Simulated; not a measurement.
# Geometry relaxation of WCS₂O (part 1 of 2)

The run: geometry relaxation of WCS₂O (slab, 5 atoms in the cell). Method and program: DFT PBE+D3(BJ), scalar-relativistic, plane waves, PAW, PAW set soft_1, no spin polarisation.

The input holds or restrains some coordinates.

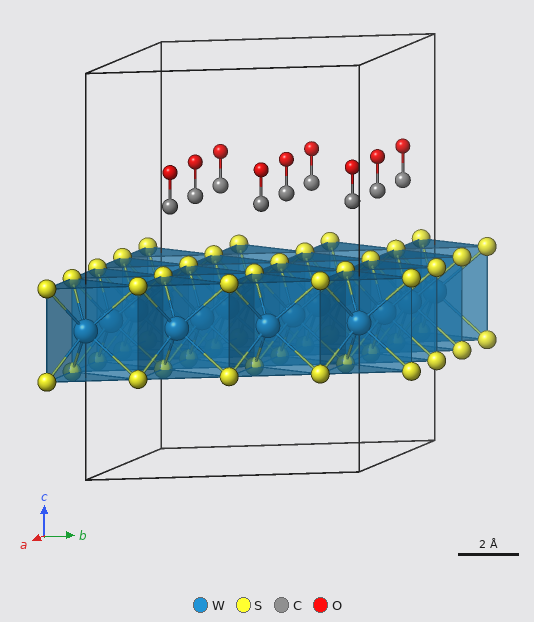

Figure 1. The input geometry (polyhedral view of the 3 × 3 repeat of the cell, with the vacuum cut short, seen slightly off an axis; polyhedra are completed across the faces of the cell).

### Input file
```yaml
crystal:
  lattice:
    - [3.1595986028, 0.0, 0.0]
    - [-1.5797993014, 2.7362926558, 0.0]
    - [0.0, 0.0, 19.801882981]
  atoms:
    - { symbol: W, position: [0.0, 0.0, 0.2815864277] }
    - { symbol: S, position: [0.3333333333, 0.6666666667, 0.3611718637] }
    - { symbol: S, position: [0.3333333333, 0.6666666667, 0.2020009917] }
    - { symbol: C, position: [0.6666666667, 0.8333333333, 0.4843924686] }
    - { symbol: O, position: [0.6666666667, 0.8333333333, 0.5424677538] }
basis:
  ecutwfc: 420
kpoints:
  mp_grid: { grid: [9, 9, 1] }
hamiltonian:
  xc: pbe
  pseudopotentials: { kind: paw, paw: { folder: soft_1 } }
  dispersion: d3bj
scf:
  occupations: { method: gaussian, width: 0.05 }
output:
  forces: true
  eigenvalues: true
relax:
  adjacent_minimum: "off"
  f_tol: 0.025
  max_steps: 30
  constraints: [{ sites: [0, 2] }, { sites: [3, 4], fix: xy }]
efield:
  axis: 3
  dipole_correction: true
  ramp_width: 0.04
```

Run on 1 thread of Intel Xeon (Sapphire Rapids), 32 GiB of memory available, shared host.

Run as:
```bash
dft run input.yaml --threads 1 --pin off --max-ram 3072MiB --backend cpu --events-out ev --progress --plain --runs-dir out
```

### Log
```
Engine: dft, x86_64-unknown-linux-gnu
Pseudopotentials: kind: paw
Pseudopotential: W, paw, valence charge 14, recommended cutoff 420 eV (normal), [file]
Pseudopotential: S, paw, valence charge 6, recommended cutoff 420 eV (normal), [file]
Pseudopotential: C, paw, valence charge 4, recommended cutoff 420 eV (normal), [file]
Pseudopotential: O, paw, valence charge 6, recommended cutoff 420 eV (normal), [file]
Functional definition: PBE
  parameter kappa = 0.804
  parameter beta = 0.06672455060314922
  exchange = pbe_x(kappa = kappa, mu = beta*pi^2/3)
  correlation = pbe_c(beta = beta)
Crystal: 5 atoms, lattice volume = 171.199 Å³
Basis set: ecut = 420 eV, 3283 PW (Γ), exchange–correlation on 48×48×270 points (8 copies of the dense FFT grid, shifted against one another)
Bands: 23, of which v1, the nominal top of the filled ones, is band 18 counted from 1 (17 counted from 0)
Symmetry: 2 space group operations
Space group: Cm (ITA 8), of the structure as read, at distance tolerance 5.6e-5 Å
k-points: 25 of 81 (time reversal used)
Non-local potential: W, projectors of the file, l = 0: 3, l = 1: 2, l = 2: 2, l = 3: 1
Non-local potential: S, projectors of the file, l = 0: 2, l = 1: 2, l = 2: 1
Non-local potential: C, projectors of the file, l = 0: 2, l = 1: 2, l = 2: 1
Non-local potential: O, projectors of the file, l = 0: 2, l = 1: 2, l = 2: 1
PAW form: soft (Blöchl's): semilocal exchange-correlation on the pseudo side does not see the compensation charge
PAW one-centre angular grid: W, 590 points (default); XC on 64 Gauss nodes
PAW one-centre angular grid: S, 110 points (default); XC on 64 Gauss nodes
PAW one-centre angular grid: C, 110 points (default); XC on 64 Gauss nodes
PAW one-centre angular grid: O, 110 points (default); XC on 64 Gauss nodes
Initial density: superposition of atomic densities (neutral atoms: chi_scale 0, normalization atom)
Initial wavefunctions: pseudopotential atomic-orbital guess
Functional: x = pbe(κ = 0.804, μ = 0.2195149727645171), c = pbe(β = 0.06672455060314922)
SCF iter   1: F=—  HF=-13010.929224 eV  |F-HF|=—  |Δ(HF+E_count)|=         —  Δρ=5.23e-2  dr2=3.76e0  ethr=3.10e-3  p=-0.000 e·Å  D=-3.97e-7 V/Å  ΔV_dip=0.00 eV  dr2_dipole=7.61e-3  V_vac-E_F(+/−)=5.68/5.68 eV  ⟨swp⟩=11.4  Hψ=4001  notcnv=0
efield: sawtooth ramp at fractional position 0.8522 (placed from the atoms, in the widest stretch of the axis that holds none; the zero of the levels goes with the place), width 0.0400; the density the first Hamiltonian is built on has a dipole p = -0.000 e·Å; the dipole correction subtracts the counter field D = -3.97e-7 V/Å, which shifts the + side's vacuum level by +0.00 eV against the − side's; the planar-averaged density in the ramp window peaks in size at 6.6e-7 e/Å³
preconditioner: auto → none  [insulator: Δε(μ)=1.540 eV  Ē_g=9.150 eV  σ=0.050 eV  W_gap=1.00  n_scr=12 (ndim 8)  ℏωp=14.5 eV  f_vac=0.509  D(μ)=0.00/eV (n_scr^D=0)  ε∞_Penn≈3.5]
SCF iter   2: F=—  HF=-13010.293441 eV  |F-HF|=—  |Δ(HF+E_count)|=   6.36e-1  Δρ=3.93e-2  dr2=2.98e0  ethr=3.10e-3  p=-0.060 e·Å  D=-6.34e-2 V/Å  ΔV_dip=1.26 eV  dr2_dipole=1.17e-1  V_vac-E_F(+/−)=6.25/4.99 eV  ⟨swp⟩=4.0  Hψ=1737  notcnv=0  defer=25
SCF iter   3: F=—  HF=-13010.101070 eV  |F-HF|=—  |Δ(HF+E_count)|=   1.92e-1  Δρ=2.50e-2  dr2=1.65e0  ethr=3.10e-3  p=0.078 e·Å  D=8.21e-2 V/Å  ΔV_dip=-1.63 eV  dr2_dipole=9.15e-2  V_vac-E_F(+/−)=3.29/4.91 eV  ⟨swp⟩=3.0  Hψ=1278  notcnv=0  defer=25
SCF iter   4: F=—  HF=-13009.863256 eV  |F-HF|=—  |Δ(HF+E_count)|=   2.38e-1  Δρ=1.24e-2  dr2=3.27e-1  ethr=3.10e-3  p=0.022 e·Å  D=2.27e-2 V/Å  ΔV_dip=-0.45 eV  dr2_dipole=1.48e-3  V_vac-E_F(+/−)=4.33/4.78 eV  ⟨swp⟩=2.0  Hψ=861  notcnv=0  defer=25
SCF iter   5: F=—  HF=-13009.829371 eV  |F-HF|=—  |Δ(HF+E_count)|=   3.39e-2  Δρ=5.23e-3  dr2=1.74e-1  ethr=9.09e-4  p=0.035 e·Å  D=3.67e-2 V/Å  ΔV_dip=-0.73 eV  dr2_dipole=4.55e-2  V_vac-E_F(+/−)=4.39/5.12 eV  ⟨swp⟩=2.5  Hψ=1071  notcnv=0  defer=25
SCF iter   6: F=—  HF=-13009.811266 eV  |F-HF|=—  |Δ(HF+E_count)|=   1.81e-2  Δρ=2.61e-3  dr2=4.04e-2  ethr=4.82e-4  p=-0.004 e·Å  D=-4.39e-3 V/Å  ΔV_dip=0.09 eV  dr2_dipole=9.97e-3  V_vac-E_F(+/−)=4.67/4.58 eV  ⟨swp⟩=3.6  Hψ=981  notcnv=0  defer=26
SCF iter   7: F=—  HF=-13009.806803 eV  |F-HF|=—  |Δ(HF+E_count)|=   4.46e-3  Δρ=1.31e-3  dr2=1.46e-3  ethr=1.12e-4  p=0.008 e·Å  D=8.30e-3 V/Å  ΔV_dip=-0.16 eV  dr2_dipole=5.90e-6  V_vac-E_F(+/−)=4.65/4.81 eV  ⟨swp⟩=2.0  Hψ=813  notcnv=0  defer=25
SCF iter   8: F=—  HF=-13009.806577 eV  |F-HF|=—  |Δ(HF+E_count)|=   2.26e-4  Δρ=5.31e-4  dr2=2.01e-4  ethr=4.05e-6  p=0.006 e·Å  D=6.71e-3 V/Å  ΔV_dip=-0.13 eV  dr2_dipole=2.28e-6  V_vac-E_F(+/−)=4.68/4.81 eV  ⟨swp⟩=2.0  Hψ=796  notcnv=0  defer=25
SCF iter   9: F=—  HF=-13009.806584 eV  |F-HF|=—  |Δ(HF+E_count)|=   6.99e-6  Δρ=1.58e-4  dr2=2.20e-5  ethr=5.58e-7  p=0.006 e·Å  D=6.68e-3 V/Å  ΔV_dip=-0.13 eV  dr2_dipole=1.30e-7  V_vac-E_F(+/−)=4.68/4.81 eV  ⟨swp⟩=2.0  Hψ=759  notcnv=0  defer=25
SCF iter  10: F=-13009.806587 eV  HF=-13009.806587 eV  |F-HF|=1.27e-7  |Δ(HF+E_count)|=   2.98e-6  Δρ=3.17e-5  dr2=7.62e-7  ethr=4.34e-8  p=0.007 e·Å  D=6.99e-3 V/Å  ΔV_dip=-0.14 eV  dr2_dipole=3.14e-9  V_vac-E_F(+/−)=4.68/4.81 eV  ⟨swp⟩=12.6  Hψ=3093  notcnv=0
SCF 1 converged in 10 iterations: F = -13009.806587 eV  dr2 = 7.62e-7
  greatest PAW one-centre occupation: 0.999 electrons in one spin orbital (limit 2), on the W atom at site 0 (counted from 0), in its partial waves of l = 0
relax step   1: F+E_penalty+E_count = -13009.80658730 eV  Δ(F+E_penalty+E_count) = +0.000e0 eV  max|allowed force component| = 2.270e0 eV/Å  Δτ_max = 0.0000 Å  (10 SCF iters, dr2 threshold 1.56e-5 eV, accepted)
Initial density: handed on by an earlier stage of this run
Initial wavefunctions: those handed on with the density
iter 1 solved again at ethr=8.84e-4 eV; its pass at ethr=3.10e-3 eV (dr2=3.18e-1 eV) is discarded
SCF iter   1: F=—  HF=-13010.016223 eV  |F-HF|=—  |Δ(HF+E_count)|=         —  Δρ=2.66e-2  dr2=3.29e-1  ethr=8.84e-4  p=0.007 e·Å  D=6.99e-3 V/Å  ΔV_dip=-0.14 eV  dr2_dipole=3.22e-4  V_vac-E_F(+/−)=4.68/4.82 eV  ⟨swp⟩=1.3  Hψ=2847  notcnv=0  defer=19
efield: sawtooth ramp at fractional position 0.8522 (handed on by an earlier solve), width 0.0400; the density the first Hamiltonian is built on has a dipole p = 0.007 e·Å; the dipole correction subtracts the counter field D = 6.99e-3 V/Å, which shifts the + side's vacuum level by -0.14 eV against the − side's; the planar-averaged density in the ramp window peaks in size at 5.5e-7 e/Å³
preconditioner: auto → none  [insulator: Δε(μ)=1.481 eV  Ē_g=8.894 eV  σ=0.050 eV  W_gap=1.00  n_scr=12 (ndim 8)  ℏωp=14.5 eV  f_vac=0.507  D(μ)=0.00/eV (n_scr^D=0)  ε∞_Penn≈3.6]
SCF iter   2: F=—  HF=-13010.001396 eV  |F-HF|=—  |Δ(HF+E_count)|=   1.48e-2  Δρ=1.43e-2  dr2=1.73e-1  ethr=8.84e-4  p=-0.006 e·Å  D=-6.06e-3 V/Å  ΔV_dip=0.12 eV  dr2_dipole=1.49e-2  V_vac-E_F(+/−)=4.81/4.69 eV  ⟨swp⟩=2.0  Hψ=971  notcnv=0  defer=19
SCF iter   3: F=—  HF=-13010.042090 eV  |F-HF|=—  |Δ(HF+E_count)|=   4.07e-2  Δρ=1.24e-2  dr2=3.51e-1  ethr=4.80e-4  p=0.074 e·Å  D=7.83e-2 V/Å  ΔV_dip=-1.55 eV  dr2_dipole=9.45e-2  V_vac-E_F(+/−)=3.84/5.38 eV  ⟨swp⟩=3.0  Hψ=1310  notcnv=0  defer=25  recentre
SCF iter   4: F=—  HF=-13009.999420 eV  |F-HF|=—  |Δ(HF+E_count)|=   4.27e-2  Δρ=3.83e-3  dr2=1.76e-1  ethr=4.80e-4  p=-0.007 e·Å  D=-7.52e-3 V/Å  ΔV_dip=0.15 eV  dr2_dipole=4.57e-2  V_vac-E_F(+/−)=4.54/4.39 eV  ⟨swp⟩=3.0  Hψ=1304  notcnv=0  defer=25
SCF iter   5: F=—  HF=-13009.979123 eV  |F-HF|=—  |Δ(HF+E_count)|=   2.03e-2  Δρ=1.31e-3  dr2=1.28e-3  ethr=4.80e-4  p=0.025 e·Å  D=2.59e-2 V/Å  ΔV_dip=-0.51 eV  dr2_dipole=1.74e-4  V_vac-E_F(+/−)=4.37/4.89 eV  ⟨swp⟩=2.7  Hψ=909  notcnv=0  defer=25
SCF iter   6: F=—  HF=-13009.979198 eV  |F-HF|=—  |Δ(HF+E_count)|=   7.56e-5  Δρ=5.26e-4  dr2=4.42e-4  ethr=3.57e-6  p=0.020 e·Å  D=2.12e-2 V/Å  ΔV_dip=-0.42 eV  dr2_dipole=5.06e-5  V_vac-E_F(+/−)=4.44/4.86 eV  ⟨swp⟩=2.1  Hψ=827  notcnv=0  defer=25
SCF iter   7: F=—  HF=-13009.979148 eV  |F-HF|=—  |Δ(HF+E_count)|=   5.01e-5  Δρ=1.49e-4  dr2=2.38e-5  ethr=2.78e-7  p=0.019 e·Å  D=1.98e-2 V/Å  ΔV_dip=-0.39 eV  dr2_dipole=9.58e-7  V_vac-E_F(+/−)=4.45/4.85 eV  ⟨swp⟩=10.1  Hψ=3094  notcnv=0
SCF iter   8: F=-13009.979111 eV  HF=-13009.979153 eV  |F-HF|=4.14e-5  |Δ(HF+E_count)|=   4.66e-6  Δρ=9.42e-5  dr2=4.45e-5  ethr=6.61e-8  p=0.019 e·Å  D=1.99e-2 V/Å  ΔV_dip=-0.39 eV  dr2_dipole=4.96e-7  V_vac-E_F(+/−)=4.46/4.85 eV  ⟨swp⟩=8.0  Hψ=2626  notcnv=0
SCF 2 converged in 8 iterations: F = -13009.979111 eV  dr2 = 4.45e-5
[... from here on the iterations of each SCF are left out, up to the last one ...]
relax step   2: F+E_penalty+E_count = -13009.97911149 eV  Δ(F+E_penalty+E_count) = -1.725e-1 eV  max|allowed force component| = 4.029e-1 eV/Å  Δτ_max = 0.1990 Å  (8 SCF iters, dr2 threshold 1.00e-4 eV, accepted)
efield: sawtooth ramp at fractional position 0.8522 (handed on by an earlier solve), width 0.0400; the density the first Hamiltonian is built on has a dipole p = 0.019 e·Å; the dipole correction subtracts the counter field D = 1.99e-2 V/Å, which shifts the + side's vacuum level by -0.39 eV against the − side's; the planar-averaged density in the ramp window peaks in size at 3.7e-7 e/Å³
preconditioner: auto → none  [insulator: Δε(μ)=1.465 eV  Ē_g=8.875 eV  σ=0.050 eV  W_gap=1.00  n_scr=12 (ndim 8)  ℏωp=14.5 eV  f_vac=0.497  D(μ)=0.00/eV (n_scr^D=0)  ε∞_Penn≈3.7]
SCF 3 converged in 8 iterations: F = -13010.063502 eV  dr2 = 4.98e-6
relax step   3: F+E_penalty+E_count = -13010.06350188 eV  Δ(F+E_penalty+E_count) = -8.439e-2 eV  max|allowed force component| = 1.719e-1 eV/Å  Δτ_max = 0.1954 Å  (8 SCF iters, dr2 threshold 1.01e-5 eV, accepted)
efield: sawtooth ramp at fractional position 0.8522 (handed on by an earlier solve), width 0.0400; the density the first Hamiltonian is built on has a dipole p = 0.025 e·Å; the dipole correction subtracts the counter field D = 2.62e-2 V/Å, which shifts the + side's vacuum level by -0.52 eV against the − side's; the planar-averaged density in the ramp window peaks in size at 5.9e-7 e/Å³
preconditioner: auto → none  [insulator: Δε(μ)=1.428 eV  Ē_g=8.853 eV  σ=0.050 eV  W_gap=1.00  n_scr=12 (ndim 8)  ℏωp=14.5 eV  f_vac=0.488  D(μ)=0.00/eV (n_scr^D=0)  ε∞_Penn≈3.7]
SCF 4 converged in 9 iterations: F = -13010.108512 eV  dr2 = 2.31e-7
relax step   4: F+E_penalty+E_count = -13010.10851200 eV  Δ(F+E_penalty+E_count) = -4.501e-2 eV  max|allowed force component| = 1.269e-1 eV/Å  Δτ_max = 0.1943 Å  (9 SCF iters, dr2 threshold 1.85e-6 eV, accepted)
efield: sawtooth ramp at fractional position 0.8522 (handed on by an earlier solve), width 0.0400; the density the first Hamiltonian is built on has a dipole p = 0.028 e·Å; the dipole correction subtracts the counter field D = 3.01e-2 V/Å, which shifts the + side's vacuum level by -0.60 eV against the − side's; the planar-averaged density in the ramp window peaks in size at 6.2e-7 e/Å³
preconditioner: auto → none  [insulator: Δε(μ)=1.372 eV  Ē_g=8.845 eV  σ=0.050 eV  W_gap=1.00  n_scr=12 (ndim 8)  ℏωp=14.5 eV  f_vac=0.481  D(μ)=0.00/eV (n_scr^D=0)  ε∞_Penn≈3.7]
SCF 5 converged in 9 iterations: F = -13010.128775 eV  dr2 = 7.81e-8
relax step   5: F+E_penalty+E_count = -13010.12877490 eV  Δ(F+E_penalty+E_count) = -2.026e-2 eV  max|allowed force component| = 1.248e-1 eV/Å  Δτ_max = 0.1930 Å  (9 SCF iters, dr2 threshold 2.93e-6 eV, accepted)
efield: sawtooth ramp at fractional position 0.8522 (handed on by an earlier solve), width 0.0400; the density the first Hamiltonian is built on has a dipole p = 0.030 e·Å; the dipole correction subtracts the counter field D = 3.19e-2 V/Å, which shifts the + side's vacuum level by -0.63 eV against the − side's; the planar-averaged density in the ramp window peaks in size at 1.3e-6 e/Å³
preconditioner: auto → none  [insulator: Δε(μ)=1.264 eV  Ē_g=8.752 eV  σ=0.050 eV  W_gap=1.00  n_scr=12 (ndim 8)  ℏωp=14.5 eV  f_vac=0.478  D(μ)=0.00/eV (n_scr^D=0)  ε∞_Penn≈3.7]
SCF 6 converged in 9 iterations: F = -13010.124934 eV  dr2 = 1.48e-7
relax step   6: F+E_penalty+E_count = -13010.12493393 eV  Δ(F+E_penalty+E_count) = +3.841e-3 eV  max|allowed force component| = 1.407e0 eV/Å  Δτ_max = 0.1343 Å  (9 SCF iters, dr2 threshold 8.50e-6 eV, rejected (line search))
efield: sawtooth ramp at fractional position 0.8522 (handed on by an earlier solve), width 0.0400; the density the first Hamiltonian is built on has a dipole p = 0.026 e·Å; the dipole correction subtracts the counter field D = 2.72e-2 V/Å, which shifts the + side's vacuum level by -0.54 eV against the − side's; the planar-averaged density in the ramp window peaks in size at 1.1e-6 e/Å³
preconditioner: auto → none  [insulator: Δε(μ)=1.388 eV  Ē_g=8.792 eV  σ=0.050 eV  W_gap=1.00  n_scr=12 (ndim 8)  ℏωp=14.5 eV  f_vac=0.481  D(μ)=0.00/eV (n_scr^D=0)  ε∞_Penn≈3.7]
SCF 7 converged in 9 iterations: F = -13010.132209 eV  dr2 = 4.52e-8
relax step   7: F+E_penalty+E_count = -13010.13220851 eV  Δ(F+E_penalty+E_count) = -3.434e-3 eV  max|allowed force component| = 8.447e-2 eV/Å  Δτ_max = 0.0656 Å  (9 SCF iters, accepted)
efield: sawtooth ramp at fractional position 0.8522 (handed on by an earlier solve), width 0.0400; the density the first Hamiltonian is built on has a dipole p = 0.030 e·Å; the dipole correction subtracts the counter field D = 3.18e-2 V/Å, which shifts the + side's vacuum level by -0.63 eV against the − side's; the planar-averaged density in the ramp window peaks in size at 1.1e-6 e/Å³
preconditioner: auto → none  [insulator: Δε(μ)=1.327 eV  Ē_g=8.805 eV  σ=0.050 eV  W_gap=1.00  n_scr=12 (ndim 8)  ℏωp=14.5 eV  f_vac=0.478  D(μ)=0.00/eV (n_scr^D=0)  ε∞_Penn≈3.7]
SCF 8 converged in 8 iterations: F = -13010.134800 eV  dr2 = 6.86e-7
relax step   8: F+E_penalty+E_count = -13010.13480013 eV  Δ(F+E_penalty+E_count) = -2.592e-3 eV  max|allowed force component| = 2.645e-2 eV/Å  Δτ_max = 0.0976 Å  (8 SCF iters, dr2 threshold 3.27e-6 eV, accepted)
```

Timing: the PBE+D3(BJ) relaxation behind this (5 atoms in its input) took 76 s (wall time) on one thread of Intel Xeon Platinum 8488C (Sapphire Rapids). The machine was shared with other jobs. The program was a development build.
